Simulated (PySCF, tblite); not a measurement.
# C7H8BrClO: geometry, infrared bands and NMR shifts

Wanted: the infrared bands and NMR shifts of C7H8BrClO (`CC(=O)[C@@H]1CC=C1[C@H](Cl)Br`), by calculation.

Programs: tblite 0.8.0 and PySCF 2.14.0, with density-fitted response routines of our own. Each step states its level of theory. These are calculated values for one molecule in the gas phase, unless marked as measured. Atoms count from 0, in the outputs and in this text.

## Step 1: Starting geometry

18 atoms, charge 0, multiplicity 1; geometry from: force field or distance geometry start.

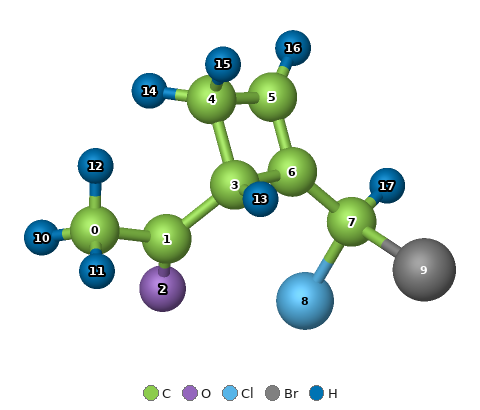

The starting geometry (carbon green, oxygen purple, chlorine blue, bromine grey, hydrogen blue), atoms numbered.

## Step 2: Optimising the geometry with GFN2-xTB

Job settings and geometry (Å):

```
{"job": {"kind": "relax", "xc": "GFN2-xTB", "basis": "xTB"}, "charge": 0, "multiplicity": 1}
C      2.431600    -0.680200     0.451800
C      0.936100    -0.867400     0.396300
O      0.482100    -1.760200     1.068000
C      0.177700     0.071000    -0.473500
C      0.353800     1.488900    -0.033200
C     -1.087600     1.471700     0.148600
C     -1.243900     0.229800    -0.222600
C     -2.438900    -0.641100    -0.330600
Cl    -2.306300    -2.033400     0.738900
Br    -2.592500    -1.346600    -2.130100
H      2.747800    -0.855300     1.485200
H      2.939200    -1.311100    -0.268900
H      2.574600     0.419100     0.269000
H      0.470900    -0.097000    -1.551300
H      0.933300     1.595300     0.917200
H      0.751400     2.139200    -0.841000
H     -1.792700     2.255600     0.498000
H     -3.345200    -0.071800    -0.133500
```

The run is started by

```console
> OMP_NUM_THREADS=1 python probes_run.py task.json out
```

The driver reads the jobs from task.json and runs them one after another.

The program printed:

```text
step      E/eV     max force
  0    -862.16985    4.139
  1    -862.44741    2.824
  2    -862.56032    0.753
  3    -862.60094    0.555
  4    -862.63374    0.662
  5    -862.65017    0.675
  6    -862.66265    0.420
  7    -862.67638    0.217
  8    -862.68172    0.236
  9    -862.68885    0.217
 10    -862.69381    0.168
 11    -862.69921    0.151
 12    -862.70326    0.171
 13    -862.70633    0.140
 14    -862.70898    0.122
 15    -862.71205    0.148
 16    -862.71529    0.154
 17    -862.71813    0.113
 18    -862.72019    0.109
 19    -862.72164    0.092
 20    -862.72274    0.090
 21    -862.72354    0.070
 22    -862.72412    0.054
 23    -862.72465    0.056
 24    -862.72523    0.081
 25    -862.72587    0.081
 26    -862.72653    0.060
 27    -862.72719    0.060
 28    -862.72786    0.055
 29    -862.72859    0.068
 30    -862.72948    0.069
 31    -862.73057    0.078
 32    -862.73189    0.095
 33    -862.73337    0.124
 34    -862.73504    0.128
 35    -862.73694    0.114
 36    -862.73909    0.111
 37    -862.74127    0.105
 38    -862.74319    0.098
 39    -862.74501    0.112
 40    -862.74711    0.106
 41    -862.74933    0.103
 42    -862.75124    0.091
 43    -862.75283    0.083
 44    -862.75394    0.274
 45    -862.75560    0.145
 46    -862.75734    0.088
 47    -862.76006    0.212
 48    -862.76095    0.089
 49    -862.76296    0.106
 50    -862.76590    0.120
 51    -862.76766    0.167
 52    -862.76904    0.119
 53    -862.77111    0.156
 54    -862.77253    0.083
 55    -862.77391    0.085
 56    -862.77470    0.073
 57    -862.77566    0.067
 58    -862.77638    0.066
 59    -862.77711    0.072
 60    -862.77782    0.063
 61    -862.77849    0.062
 62    -862.77901    0.063
 63    -862.77945    0.056
 64    -862.77994    0.067
 65    -862.78059    0.081
 66    -862.78138    0.092
 67    -862.78227    0.080
 68    -862.78326    0.079
 69    -862.78434    0.082
 70    -862.78576    0.092
 71    -862.78738    0.153
 72    -862.78927    0.124
 73    -862.79084    0.266
 74    -862.79320    0.182
 75    -862.79532    0.134
 76    -862.79761    0.098
 77    -862.79924    0.116
 78    -862.80084    0.123
 79    -862.80168    0.318
 80    -862.80228    0.135
 81    -862.80370    0.133
 82    -862.80460    0.111
 83    -862.80586    0.281
 84    -862.80729    0.333
 85    -862.80958    0.402
 86    -862.81198    0.148
 87    -862.81179    0.569
 88    -862.81601    0.164
 89    -862.81813    0.170
 90    -862.82060    0.729
 91    -862.82555    0.169
 92    -862.82829    0.194
 93    -862.82249    1.296
 94    -862.83524    0.292
 95    -862.83892    0.292
 96    -862.84161    1.114
 97    -862.84955    0.205
 98    -862.85225    0.248
 99    -862.85503    0.538
100    -862.85860    0.263
101    -862.86056    0.084
102    -862.86488    0.156
103    -862.86679    0.154
104    -862.86991    0.188
105    -862.87274    0.136
106    -862.87458    0.324
107    -862.87635    0.158
108    -862.87816    0.112
109    -862.87898    0.049
110    -862.87934    0.041
111    -862.87952    0.030
112    -862.87972    0.044
113    -862.87995    0.056
114    -862.88019    0.053
115    -862.88041    0.043
116    -862.88061    0.029
117    -862.88078    0.038
118    -862.88096    0.044
119    -862.88123    0.044
120    -862.88163    0.054
121    -862.88209    0.071
122    -862.88253    0.075
123    -862.88291    0.065
124    -862.88331    0.053
125    -862.88384    0.048
126    -862.88454    0.065
127    -862.88536    0.078
128    -862.88615    0.074
129    -862.88683    0.057
130    -862.88723    0.049
131    -862.88748    0.040
132    -862.88765    0.034
133    -862.88781    0.034
134    -862.88789    0.027
135    -862.88800    0.024
136    -862.88805    0.023
137    -862.88809    0.025
138    -862.88813    0.026
139    -862.88818    0.027
140    -862.88824    0.024
141    -862.88831    0.027
142    -862.88838    0.025
143    -862.88843    0.016
144    -862.88845    0.010
```

Along the way: (not every step is listed)

```csv
step,energy from step 0 (eV),largest force (eV/Å)
0,0.0000,4.1387
1,-0.2776,2.8239
2,-0.3905,0.7527
3,-0.4311,0.5546
4,-0.4639,0.6624
5,-0.4803,0.6752
6,-0.4928,0.4202
7,-0.5065,0.2165
8,-0.5119,0.2356
21,-0.5537,0.0703
34,-0.5652,0.1279
47,-0.5902,0.2118
60,-0.6080,0.0631
73,-0.6210,0.2656
86,-0.6421,0.1482
99,-0.6852,0.5385
112,-0.7099,0.0442
125,-0.7140,0.0478
138,-0.7183,0.0258
139,-0.7183,0.0269
140,-0.7184,0.0242
141,-0.7185,0.0270
142,-0.7185,0.0248
143,-0.7186,0.0164
144,-0.7186,0.0097
```

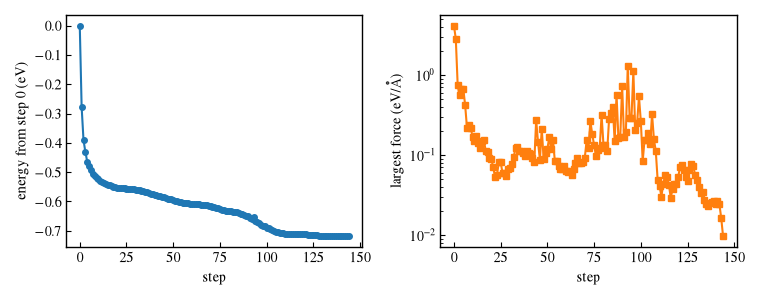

Energy and largest force along the relaxation.

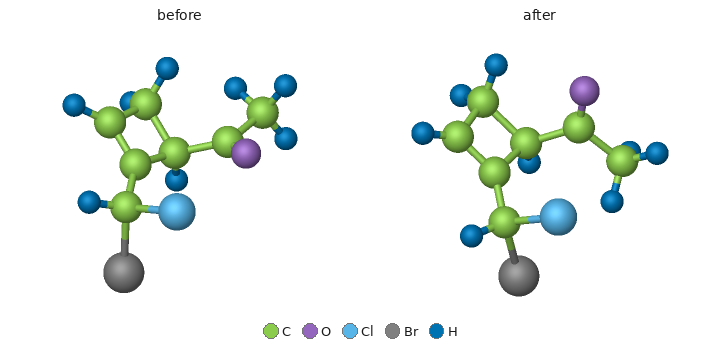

The geometry before (left) and after (right).

Distances of close pairs at the start and the end, largest changes first:

```csv
bond,before (Å),after (Å),change (Å)
C3–C6,1.452,1.518,+0.066
C3–C4,1.495,1.555,+0.060
C4–C5,1.453,1.502,+0.049
C3–H13,1.130,1.090,-0.039
C7–Cl8,1.761,1.798,+0.037
C5–H16,1.111,1.074,-0.037
C0–H12,1.124,1.090,-0.034
C4–H14,1.118,1.088,-0.030
```

The final coordinates are the input of the step that follows.

## Step 3: Harmonic vibrations with GFN2-xTB

Job settings and geometry (Å):

```
{"job": {"kind": "ir", "xc": "GFN2-xTB", "basis": "xTB"}, "charge": 0, "multiplicity": 1}
C      1.891185    -1.420581     0.103991
C      1.180571    -0.258942     0.741862
O      1.208995    -0.025601     1.922037
C      0.405142     0.606197    -0.234704
C      0.008748     2.021502     0.272923
C     -1.414143     1.543297     0.221369
C     -1.086922     0.326094    -0.217194
C     -1.831711    -0.899158    -0.536699
Cl    -1.514550    -2.170501     0.694259
Br    -1.317030    -1.565759    -2.316691
H      2.234107    -2.117204     0.864757
H      1.244922    -1.929710    -0.606791
H      2.753163    -1.041314    -0.443888
H      0.851609     0.573938    -1.228787
H      0.376518     2.245164     1.271867
H      0.254380     2.833083    -0.408269
H     -2.343942     2.023720     0.462312
H     -2.909801    -0.737908    -0.574011
```

The program printed:

```text
mode    cm-1     km/mol
  1      36.8      2.39
  2      55.4      5.82
  3      80.6      1.57
  4      98.7      1.51
  5     133.9      2.83
  6     146.1      0.77
  7     178.6      4.67
  8     212.4      1.17
  9     276.1      8.86
 10     325.2      3.06
 11     371.8      2.84
 12     475.0      7.84
 13     558.8      1.62
 14     587.3      0.79
 15     611.6      7.79
 16     675.2     10.53
 17     721.1      4.08
 18     756.8     17.83
 19     817.2      5.46
 20     934.7      5.00
 21     970.6      7.16
 22     989.5     12.79
 23     991.0      6.67
 24     999.2     17.08
 25    1036.5      0.88
 26    1075.4      8.49
 27    1128.3     29.04
 28    1139.2     68.07
 29    1143.2     15.06
 30    1145.0     78.63
 31    1192.3     12.55
 32    1223.4      1.95
 33    1254.5      9.14
 34    1273.0     58.28
 35    1369.5     40.77
 36    1425.0      9.42
 37    1445.8      8.80
 38    1454.4      4.64
 39    1678.6     15.43
 40    1773.4    234.68
 41    2954.1      0.79
 42    2976.9     17.22
 43    3010.6     16.76
 44    3012.8      6.62
 45    3020.5      7.29
 46    3039.5      6.12
 47    3054.8      6.86
 48    3133.9     19.05
```

The strongest bands and the atoms that carry them (share of the mass-weighted mode):

```csv
cm⁻¹,km/mol,atoms
757,17.8,"H16 26 %, C7 13 %"
1128,29.0,"H13 34 %, H17 16 %"
1139,68.1,H17 87 %
1145,78.6,"H17 28 %, C1 20 %"
1273,58.3,"C3 38 %, H13 32 %, C1 12 %"
1370,40.8,"H12 30 %, H11 29 %, H10 21 %, C0 20 %"
1773,234.7,"C1 61 %, O2 37 %"
3134,19.1,H16 92 %
```

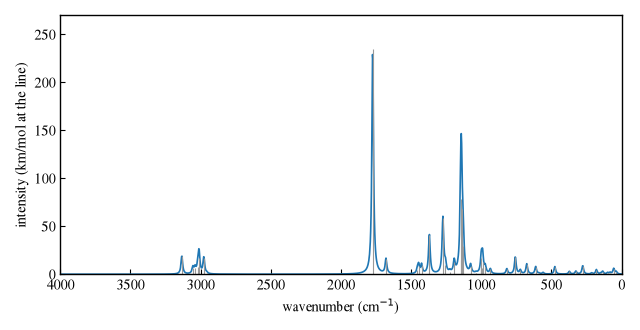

The infrared spectrum from these modes, unscaled. Lines are broadened to a width of 14 cm⁻¹ (Lorentzian).

## Step 4: NMR shieldings: PBE0/pcSseg-1

The job, as its differences from that of step 3:

```diff
@@ -1,2 +1,2 @@
-{"job": {"kind": "ir", "xc": "GFN2-xTB", "basis": "xTB"}, "charge": 0, "multiplicity": 1}
+{"job": {"kind": "nmr", "xc": "PBE0", "basis": "pcSseg-1"}, "charge": 0, "multiplicity": 1}
 C      1.891185    -1.420581     0.103991
```

With the program's defaults for keys left out, this is: GIAO PBE0/pcSseg-1 NMR shielding, non-relativistic, gas phase.

The program printed:

```text
coarse grid: 74864 points
cycle   1  E = -3379.7312967993  dE =  3.939e-01  |g| = 1.091e+00  |ddm| = 4.155e+00
cycle   2  E = -3379.2695103021  dE =  4.618e-01  |g| = 1.784e+00  |ddm| = 2.841e+00
cycle   3  E = -3379.8701913302  dE = -6.007e-01  |g| = 3.792e-01  |ddm| = 2.390e+00
cycle   4  E = -3379.8952233703  dE = -2.503e-02  |g| = 1.089e-01  |ddm| = 3.873e-01
cycle   5  E = -3379.8975697606  dE = -2.346e-03  |g| = 3.291e-02  |ddm| = 1.246e-01
cycle   6  E = -3379.8977908079  dE = -2.210e-04  |g| = 1.022e-02  |ddm| = 3.452e-02
cycle   7  E = -3379.8978139431  dE = -2.314e-05  |g| = 3.164e-03  |ddm| = 1.211e-02
cycle   8  E = -3379.8978158568  dE = -1.914e-06  |g| = 1.172e-03  |ddm| = 3.880e-03
final grid: 157464 points
cycle   9  E = -3379.8978632470  dE =  7.501e-07  |g| = 2.177e-03  |ddm| = 4.037e-03
cycle  10  E = -3379.8978598838  dE =  3.363e-06  |g| = 4.328e-03  |ddm| = 6.277e-03
cycle  11  E = -3379.8978643869  dE = -4.503e-06  |g| = 3.177e-04  |ddm| = 4.229e-03
cycle  12  E = -3379.8978644086  dE = -2.166e-08  |g| = 4.619e-05  |ddm| = 3.113e-04
cycle  13  E = -3379.8978644090  dE = -4.311e-10  |g| = 1.026e-05  |ddm| = 4.651e-05
converged SCF energy = -3379.8978644090

GIAO shielding tensors (ppm)
atom      isotropic    diamagn.    paramagn.     s11        s22        s33       span
  0 C      151.276     250.809     -99.533    130.053    137.209    186.566     56.513
  1 C      -24.207     246.704    -270.911   -113.301    -61.729    102.409    215.710
  2 O     -321.678     399.450    -721.128   -899.089   -418.832    352.888   1251.977
  3 C      133.736     250.784    -117.048    117.998    128.569    154.640     36.642
  4 C      157.034     252.438     -95.404    143.081    155.926    172.096     29.015
  5 C       44.023     250.330    -206.308    -44.435     27.664    148.839    193.274
  6 C       31.645     258.372    -226.727    -79.694     48.628    126.001    205.695
  7 C      105.699     240.734    -135.035     69.506    119.753    127.838     58.332
  8 Cl     617.244    1146.146    -528.902    285.785    587.678    978.268    692.483
  9 Br    1835.087    3122.476   -1287.389    982.959   1630.273   2892.030   1909.071
 10 H       29.489      27.859       1.630     26.594     27.020     34.854      8.260
 11 H       28.450      29.324      -0.874     24.531     27.755     33.064      8.533
 12 H       29.428      28.044       1.383     26.430     27.829     34.025      7.595
 13 H       27.585      31.662      -4.077     24.836     28.696     29.222      4.386
 14 H       28.706      30.104      -1.397     24.372     27.816     33.932      9.560
 15 H       29.512      29.571      -0.059     25.294     27.260     35.982     10.688
 16 H       25.297      32.436      -7.139     23.644     24.588     27.658      4.014
 17 H       25.218      28.735      -3.517     20.363     24.888     30.403     10.039
```

Wall time 53 s (1 thread of Arm Neoverse V2, shared host); peak memory 1.1 GiB.

Shifts follow as δ = σ(reference) − σ, with reference shieldings (ppm) from runs at the same level and on the same kind of geometry: ¹H TMS 31.72, ¹³C TMS 186.9, ¹⁷O H2O 336.1, ³⁵Cl HCl 950, ⁷⁹Br HBr 2622. The references are single molecules in the gas phase, so shifts against H2O, NH3, PH3, H3PO4 or CFCl3 are not on the usual liquid scales and can be off by tens of ppm. Atoms listed in one row are averaged.

```csv
atoms,environment,σ (ppm),δ (ppm),δ scaled to CDCl3
C1,ketone carbonyl carbon,-24.2,211.1,204.1
C6,fully substituted alkene carbon,31.6,155.3,149.6
C5,alkene CH,44.0,142.9,137.6
C7,allylic sp3 CH bonded to Br and Cl,105.7,81.2,62.5
C3,sp3 CH α to a carbonyl,133.7,53.2,50.0
C0,methyl carbon α to a carbonyl,151.3,35.6,32.9
C4,allylic sp3 CH2,157.0,29.9,27.3
H17,hydrogen on an allylic sp3 CH bonded to Br and Cl,25.22,6.50,6.23
H16,hydrogen on an alkene CH,25.30,6.42,6.16
H13,hydrogen on an sp3 CH α to a carbonyl,27.58,4.13,4.00
H14,hydrogen on an allylic sp3 CH2,28.71,3.01,2.94
"H10, H11, H12",hydrogen on a methyl carbon α to a carbonyl,29.12,2.59,2.55
H15,hydrogen on an allylic sp3 CH2,29.51,2.21,2.18
O2,ketone oxygen,-321.7,657.8,–
Cl8,chlorine bonded to C,617,333,–
Br9,bromine bonded to C,1835,787,–
```

The scaled column applies a straight-line fit of computed shieldings to shifts measured in CDCl3, with any fitted terms for Cl, Br or S neighbours (root-mean-square error 0.16 ppm for H, 1.9 ppm for C).

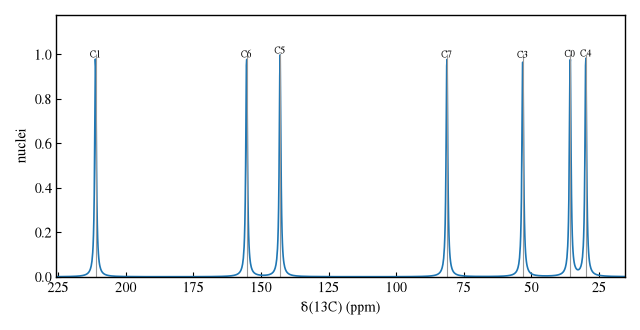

¹³C lines at the computed shifts, without couplings. Lines are broadened to a width of 0.72 ppm (Lorentzian).

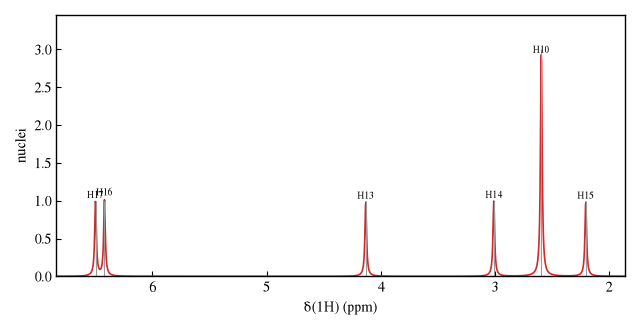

¹H lines at the computed shifts, without couplings. Lines are broadened to a width of 0.02 ppm (Lorentzian).

The run also stored atomic charges by several schemes (e):

```csv
atoms,Mulliken,IAO,Hirshfeld,ESP fit
C0,-0.24,-0.48,-0.13,-0.59
C1,0.25,0.39,0.16,0.66
O2,-0.35,-0.41,-0.23,-0.49
C3,-0.36,-0.17,-0.04,-0.12
C4,-0.04,-0.26,-0.07,-0.26
C5,-0.11,-0.12,-0.02,-0.02
C6,0.06,-0.01,-0.02,0.16
C7,-0.21,-0.15,0.02,-0.84
Cl8,-0.03,-0.06,-0.03,0.07
Br9,-0.07,-0.04,-0.02,0.06
```

Mulliken charges:

C0 -0.24; C1 0.25; O2 -0.35; C3 -0.36; C4 -0.04; C5 -0.11; C6 0.06; C7 -0.21; Cl8 -0.03; Br9 -0.07; H10 0.14; H11 0.14; H12 0.14; H13 0.14; H14 0.15; H15 0.14; H16 0.06; H17 0.20

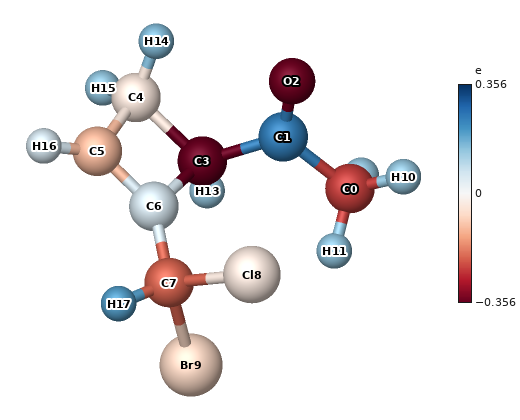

Mulliken charges, as colours on the atoms.

Mayer bond orders: C0–C1 1.01, C1–O2 2.04, C1–C3 0.86, C3–C4 1.02, C4–C5 1.05, C5–C6 1.74, C6–C7 0.86, C7–Cl8 1.04, C7–Br9 1.02, C6–C3 0.97.

Ring of atoms C3, C4, C5, C6: NICS(0) -2.1, NICS(1) -2.6, NICS(1)zz 0.8 ppm (means of both faces).

## Step 5: Outcome

| quantity | value |
| --- | --- |
| strongest single infrared mode (GFN2-xTB) | 1773 cm⁻¹, 235 km/mol |
| zero-point energy (GFN2-xTB) | 81.4 kcal/mol |
| ¹³C shifts against TMS (PBE0/pcSseg-1) | 211.1, 155.3, 142.9, 81.2, 53.2, 35.6, 29.9 ppm |
| ¹H shifts against TMS (PBE0/pcSseg-1, means over atoms taken as alike) | 6.50, 6.42, 4.13, 3.01, 2.59, 2.21 ppm |
| ¹⁷O shifts against H2O (PBE0/pcSseg-1) | 657.8 ppm |
| ³⁵Cl shifts against HCl (PBE0/pcSseg-1) | 333 ppm |
| ⁷⁹Br shifts against HBr (PBE0/pcSseg-1) | 787 ppm |

Relaxing lowered the energy by 0.719 eV in 144 steps; the close pair that moved most is C3–C6, from 1.452 to 1.518 Å. No mode is imaginary among the 48: a minimum at this level. The strongest single mode, at 1773 cm⁻¹, moves mainly C1 and O2. Unscaled tight-binding wavenumbers are off by several per cent, some by more. Its intensities can rank the bands wrongly. C7 stands next to heavy halogen, whose spin-orbit shielding this run leaves out, so the computed shift lies too far downfield, most of all for carbon beside Br or I. The most deshielded carbon is C1 (ketone carbonyl carbon), at 211.1 ppm: low-lying n→π* states of the double bond to the heteroatom give a large paramagnetic term (-271 ppm). The most deshielded hydrogen is H17 (hydrogen on an allylic sp3 CH bonded to Br and Cl), at 6.50 ppm: its carbon carries Br and Cl, an electronegative neighbour. At PBE0/pcSseg-1: The largest span, 1909 ppm, is at Br9, where the paramagnetic term is -1287 ppm. Spin-orbit coupling is left out, which matters for shieldings and couplings at and beside the heavy atoms.
